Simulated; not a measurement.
# AlSiH$_{5}$O$_{2}$: geometry relaxation (part 1 of 2)

- system: AlSiH$_{5}$O$_{2}$, SMILES O[SiH2][O][AlH2]
- method: B3LYP/6-31G*, RKS

The geometry comes from this level: PBE0-D4/def2-TZVP. Figures and captions count atoms from 1; the log counts them from 0 in places.

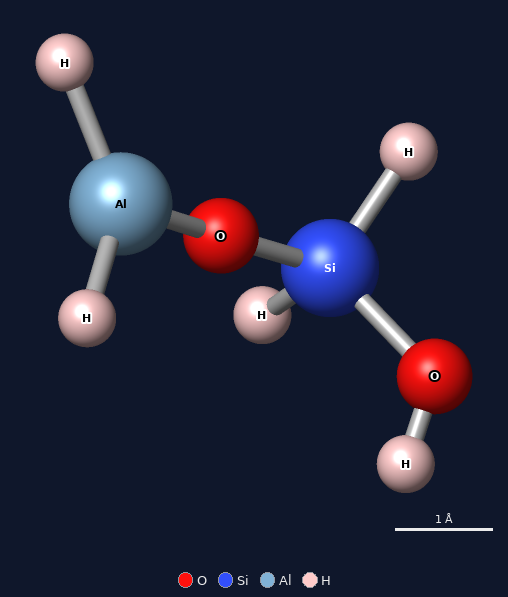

*The input geometry (ball-and-stick view, seen at a tilt). Sticks mark near contacts.*

### Input file
```yaml
crystal:
  periodic: [false, false, false]
  atoms:
    - symbol: O
      position_ang: [-0.795100, 1.829400, -0.898200]
    - symbol: Si
      position_ang: [0.173000, 1.196700, 0.266900]
    - symbol: O
      position_ang: [0.250800, -0.418900, 0.197700]
    - symbol: Al
      position_ang: [0.325700, -2.080500, -0.060600]
    - symbol: H
      position_ang: [-1.740800, 1.705800, -0.810900]
    - symbol: H
      position_ang: [1.506100, 1.782800, 0.005000]
    - symbol: H
      position_ang: [-0.337300, 1.564900, 1.614200]
    - symbol: H
      position_ang: [-0.959500, -2.795700, -0.636800]
    - symbol: H
      position_ang: [1.665600, -2.830600, 0.305400]
basis:
  gaussian:
    orbitals: "6-31G*"
relax:
  f_tol: 0.002
magnetization:
  spin_polarized: false
  initial_magnetization: 0
output: {orbitals: {seedname: orbitals}}
hamiltonian:
  xc: {name: B3LYP}
```

Hardware: 1 thread of Arm Neoverse V2, 24 GiB of memory available, shared host.

Command:
```bash
dft run in.yaml --threads 1 --pin off --max-ram 3480MiB --events-out events.jsonl --progress --plain --runs-dir runs
```

### What the program printed
```
The last accepted step is kept in runs//last_step.txt (removed where the run ends without a failure and the disk answers)
Functional definition: B3LYP
  name "B3LYP"
  parameter a0 = 0.2
  parameter ax = 0.72
  parameter ac = 0.81
  exchange = (1 - a0 - ax)*slater_x + ax*b88_x + a0*exact_x
  correlation = (1 - ac)*vwn_rpa_c + ac*lyp_c
787 factors; integrals over basis functions are off by at most 5.4e-4 eV
mean field evaluation 1: about -18644.2017 eV, gradient 7.4e1 eV
mean field evaluation 2: about -18615.5355 eV, gradient 1.4e2 eV
mean field evaluation 4: about -18653.1988 eV, gradient 1.1e1 eV
mean field evaluation 8: about -18653.4278 eV, gradient 3.4e-2 eV
mean field -18653.42784482 eV, -685.5008295495 hartree, gradient 3.0e-5 eV, S^2 0.000000; 0 other end points of the search recorded, 0 dependent functions left out
the calculation of the forces begins
reference -18653.42813027 eV, -685.5008400398 hartree; 24, 24 occupied and 54, 54 virtual orbitals, 787 factors
relax step   1: F+E_penalty+E_count = -18653.42784482 eV  Δ(F+E_penalty+E_count) = +0.000e0 eV  max|allowed force component| = 5.605e-1 eV/Å  Δτ_max = 0.0000 Å  (24 SCF iters, accepted)
these checks for a lower state are left out or cut short: starts, cluster_reference, orbital_swaps, neighbouring_geometries, increment
787 factors; integrals over basis functions are off by at most 5.4e-4 eV
mean field evaluation 16: about -18653.4316 eV, gradient 1.4e-3 eV
mean field -18653.44436908 eV, -685.5014368051 hartree, gradient 8.0e-5 eV, S^2 0.000000; 0 other end points of the search recorded, 0 dependent functions left out
[... from here on the field's lines of each further geometry are left out, up to the last ...]
relax step   2: F+E_penalty+E_count = -18653.44436908 eV  Δ(F+E_penalty+E_count) = -1.652e-2 eV  max|allowed force component| = 3.254e-1 eV/Å  Δτ_max = 0.0192 Å  (25 SCF iters, accepted)
relax step   3: F+E_penalty+E_count = -18653.45059227 eV  Δ(F+E_penalty+E_count) = -6.223e-3 eV  max|allowed force component| = 5.543e-2 eV/Å  Δτ_max = 0.0164 Å  (26 SCF iters, accepted)
relax step   4: F+E_penalty+E_count = -18653.45076666 eV  Δ(F+E_penalty+E_count) = -1.744e-4 eV  max|allowed force component| = 1.419e-1 eV/Å  Δτ_max = 0.0215 Å  (25 SCF iters, accepted)
relax step   5: F+E_penalty+E_count = -18653.45097258 eV  Δ(F+E_penalty+E_count) = -2.059e-4 eV  max|allowed force component| = 6.945e-2 eV/Å  Δτ_max = 0.0365 Å  (24 SCF iters, accepted)
relax step   6: F+E_penalty+E_count = -18653.45119751 eV  Δ(F+E_penalty+E_count) = -2.249e-4 eV  max|allowed force component| = 1.653e-2 eV/Å  Δτ_max = 0.0145 Å  (23 SCF iters, accepted)
relax step   7: F+E_penalty+E_count = -18653.45133648 eV  Δ(F+E_penalty+E_count) = -1.390e-4 eV  max|allowed force component| = 1.043e-2 eV/Å  Δτ_max = 0.0172 Å  (23 SCF iters, accepted)
relax step   8: F+E_penalty+E_count = -18653.45130617 eV  Δ(F+E_penalty+E_count) = +3.031e-5 eV  max|allowed force component| = 2.458e-2 eV/Å  Δτ_max = 0.0302 Å  (24 SCF iters, rejected (line search))
relax step   9: F+E_penalty+E_count = -18653.45138960 eV  Δ(F+E_penalty+E_count) = -5.312e-5 eV  max|allowed force component| = 1.007e-2 eV/Å  Δτ_max = 0.0151 Å  (22 SCF iters, accepted)
relax step  10: F+E_penalty+E_count = -18653.45143023 eV  Δ(F+E_penalty+E_count) = -4.063e-5 eV  max|allowed force component| = 1.545e-2 eV/Å  Δτ_max = 0.0203 Å  (23 SCF iters, accepted)
relax step  11: F+E_penalty+E_count = -18653.45144970 eV  Δ(F+E_penalty+E_count) = -1.946e-5 eV  max|allowed force component| = 1.349e-2 eV/Å  Δτ_max = 0.0047 Å  (19 SCF iters, accepted)
relax step  12: F+E_penalty+E_count = -18653.45154757 eV  Δ(F+E_penalty+E_count) = -9.787e-5 eV  max|allowed force component| = 1.396e-2 eV/Å  Δτ_max = 0.0363 Å  (25 SCF iters, accepted)
relax step  13: F+E_penalty+E_count = -18653.45158786 eV  Δ(F+E_penalty+E_count) = -4.029e-5 eV  max|allowed force component| = 2.075e-2 eV/Å  Δτ_max = 0.0194 Å  (23 SCF iters, accepted)
relax step  14: F+E_penalty+E_count = -18653.45161595 eV  Δ(F+E_penalty+E_count) = -2.809e-5 eV  max|allowed force component| = 1.983e-2 eV/Å  Δτ_max = 0.0230 Å  (23 SCF iters, accepted)
relax step  15: F+E_penalty+E_count = -18653.45160441 eV  Δ(F+E_penalty+E_count) = +1.154e-5 eV  max|allowed force component| = 2.041e-2 eV/Å  Δτ_max = 0.0235 Å  (25 SCF iters, rejected (line search))
relax step  16: F+E_penalty+E_count = -18653.45167309 eV  Δ(F+E_penalty+E_count) = -5.714e-5 eV  max|allowed force component| = 1.202e-2 eV/Å  Δτ_max = 0.0115 Å  (23 SCF iters, accepted)
relax step  17: F+E_penalty+E_count = -18653.45176789 eV  Δ(F+E_penalty+E_count) = -9.479e-5 eV  max|allowed force component| = 1.585e-2 eV/Å  Δτ_max = 0.0315 Å  (25 SCF iters, accepted)
relax step  18: F+E_penalty+E_count = -18653.45182426 eV  Δ(F+E_penalty+E_count) = -5.637e-5 eV  max|allowed force component| = 3.219e-2 eV/Å  Δτ_max = 0.0317 Å  (25 SCF iters, accepted)
relax step  19: F+E_penalty+E_count = -18653.45187234 eV  Δ(F+E_penalty+E_count) = -4.808e-5 eV  max|allowed force component| = 3.410e-2 eV/Å  Δτ_max = 0.0072 Å  (23 SCF iters, accepted)
relax step  20: F+E_penalty+E_count = -18653.45203913 eV  Δ(F+E_penalty+E_count) = -1.668e-4 eV  max|allowed force component| = 3.697e-2 eV/Å  Δτ_max = 0.0305 Å  (25 SCF iters, accepted)
relax step  21: F+E_penalty+E_count = -18653.45206817 eV  Δ(F+E_penalty+E_count) = -2.904e-5 eV  max|allowed force component| = 2.360e-2 eV/Å  Δτ_max = 0.0114 Å  (23 SCF iters, accepted)
relax step  22: F+E_penalty+E_count = -18653.45213579 eV  Δ(F+E_penalty+E_count) = -6.762e-5 eV  max|allowed force component| = 2.017e-2 eV/Å  Δτ_max = 0.0269 Å  (25 SCF iters, accepted)
relax step  23: F+E_penalty+E_count = -18653.45223858 eV  Δ(F+E_penalty+E_count) = -1.028e-4 eV  max|allowed force component| = 3.072e-2 eV/Å  Δτ_max = 0.0115 Å  (23 SCF iters, accepted)
relax step  24: F+E_penalty+E_count = -18653.45230509 eV  Δ(F+E_penalty+E_count) = -6.651e-5 eV  max|allowed force component| = 1.857e-2 eV/Å  Δτ_max = 0.0111 Å  (24 SCF iters, accepted)
relax step  25: F+E_penalty+E_count = -18653.45233419 eV  Δ(F+E_penalty+E_count) = -2.910e-5 eV  max|allowed force component| = 9.943e-3 eV/Å  Δτ_max = 0.0080 Å  (21 SCF iters, accepted)
relax step  26: F+E_penalty+E_count = -18653.45236005 eV  Δ(F+E_penalty+E_count) = -2.586e-5 eV  max|allowed force component| = 1.043e-2 eV/Å  Δτ_max = 0.0150 Å  (23 SCF iters, accepted)
relax step  27: F+E_penalty+E_count = -18653.45237257 eV  Δ(F+E_penalty+E_count) = -1.252e-5 eV  max|allowed force component| = 3.770e-3 eV/Å  Δτ_max = 0.0155 Å  (22 SCF iters, accepted)
relax step  28: F+E_penalty+E_count = -18653.45235223 eV  Δ(F+E_penalty+E_count) = +2.034e-5 eV  max|allowed force component| = 1.235e-2 eV/Å  Δτ_max = 0.0099 Å  (22 SCF iters, rejected (line search))
relax step  29: F+E_penalty+E_count = -18653.45237571 eV  Δ(F+E_penalty+E_count) = -3.143e-6 eV  max|allowed force component| = 3.756e-3 eV/Å  Δτ_max = 0.0048 Å  (21 SCF iters, accepted)
relax step  30: F+E_penalty+E_count = -18653.45237714 eV  Δ(F+E_penalty+E_count) = -1.428e-6 eV  max|allowed force component| = 4.868e-3 eV/Å  Δτ_max = 0.0039 Å  (22 SCF iters, accepted)
relax step  31: F+E_penalty+E_count = -18653.45237888 eV  Δ(F+E_penalty+E_count) = -1.733e-6 eV  max|allowed force component| = 2.584e-3 eV/Å  Δτ_max = 0.0016 Å  (18 SCF iters, accepted)
the calculation of the forces begins
reference -18653.45266451 eV, -685.5017416564 hartree; 24, 24 occupied and 54, 54 virtual orbitals, 787 factors
relax step  32: F+E_penalty+E_count = -18653.45237928 eV  Δ(F+E_penalty+E_count) = -4.010e-7 eV  max|allowed force component| = 1.703e-3 eV/Å  Δτ_max = 0.0007 Å  (18 SCF iters, accepted)
787 factors; integrals over basis functions are off by at most 5.0e-4 eV
mean field evaluation 192: about -18653.4523 eV, gradient 1.7e-1 eV
```

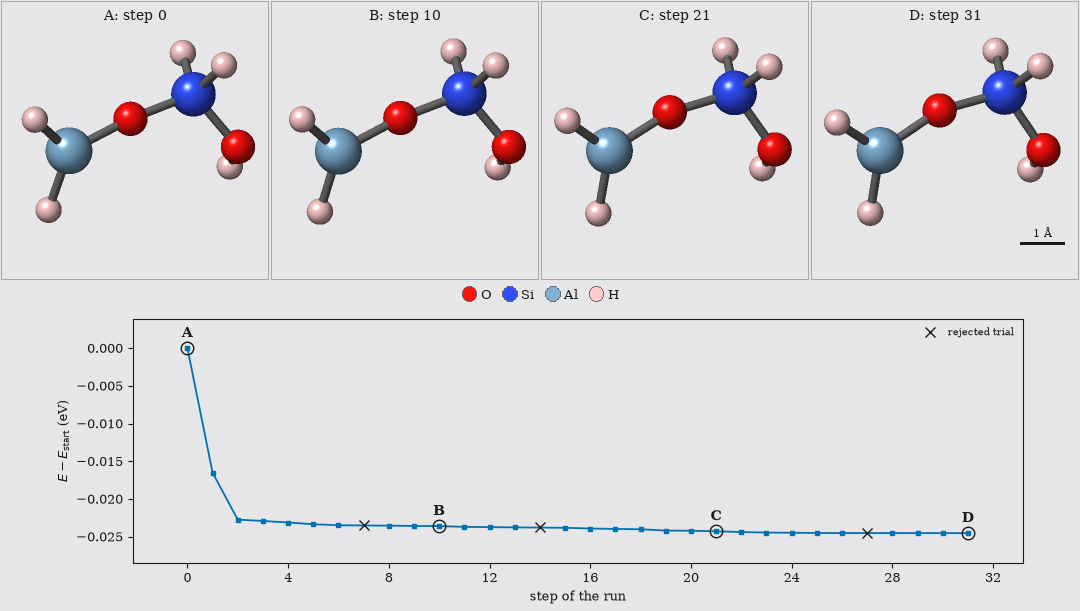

*Frames of the relaxation (ball-and-stick view, seen at a tilt) above the curves, on which the letters mark them (the first geometry is step 0 here and step 1 in the log).*

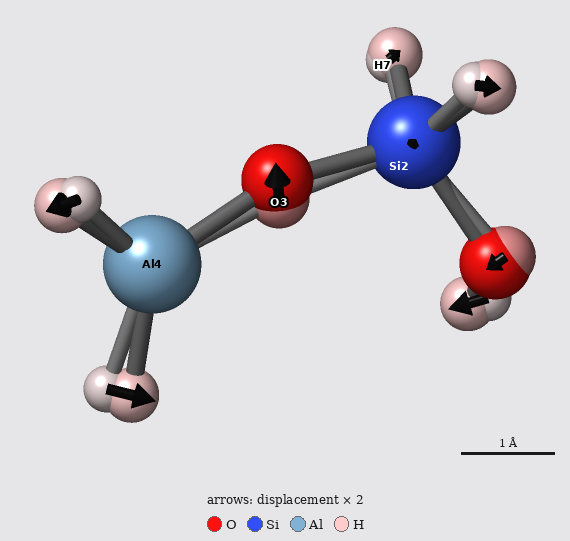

*Start (faint) and end (solid) with the displacements as black arrows, magnified 2 times (ball-and-stick view, seen at a tilt). The two geometries are laid on each other by the best rigid fit.*

The largest move after the best rigid fit is that of H8, 0.28 Å. By element the largest moves are H 0.28 Å, O 0.22 Å, Si 0.05 Å, Al 0.03 Å. Among the contacts that change: O3–Al4 1.683 → 1.706 Å, Si2–O3 1.619 → 1.641 Å, O1–Si2 1.642 → 1.662 Å, O1–H5 0.958 → 0.967 Å. Among the angles that change: Si2–O3–Al4 173.6° → 161.9°. After 31 geometry steps the energy has fallen by 0.025 eV. Largest force component: 0.56 eV/Å at the start, 0.0017 eV/Å at the end. The line search rejected the trial steps at points 7, 14, 27 (counted from 0) and went back. (Atoms are counted from 1 in the order of the input.)

```
mean field -18653.45237928 eV, -685.5017311743 hartree, gradient 1.6e-5 eV, S^2 0.000000; 1 other end points of the search recorded, 0 dependent functions left out
the calculation of the forces begins
reference -18653.45266451 eV, -685.5017416564 hartree; 24, 24 occupied and 54, 54 virtual orbitals, 787 factors
Total energy: -18653.45266451 eV, -685.5017416564 hartree
Atom 0 at    -0.847974     1.711699    -0.909848 Å, force    -0.001703    -0.000180    -0.000274 eV/Å
Atom 1 at     0.207994     1.228994     0.279343 Å, force     0.000526    -0.001503     0.000253 eV/Å
Atom 2 at     0.435426    -0.395408     0.313323 Å, force     0.000239    -0.000038    -0.000628 eV/Å
Atom 3 at     0.330249    -2.056413    -0.063080 Å, force    -0.000401     0.001638     0.000297 eV/Å
Atom 4 at    -1.778587     1.485710    -0.774109 Å, force     0.001246     0.000357    -0.000073 eV/Å
Atom 5 at     1.476809     1.911161    -0.057521 Å, force     0.000084     0.000105    -0.000020 eV/Å
Atom 6 at    -0.295034     1.636622     1.619849 Å, force    -0.000194     0.000047     0.000315 eV/Å
Atom 7 at    -0.969159    -2.579866    -0.803465 Å, force    -0.000151    -0.000107    -0.000182 eV/Å
Atom 8 at     1.528775    -2.988598     0.378207 Å, force     0.000354    -0.000320     0.000311 eV/Å
Dipole moment:    -0.249702    -0.198464     0.104716 e Å
```

The run behind this (9 atoms in its input) took 99 s of wall time on one thread of Arm Neoverse V2. The machine was shared, so the time is rough. The program was a development build.
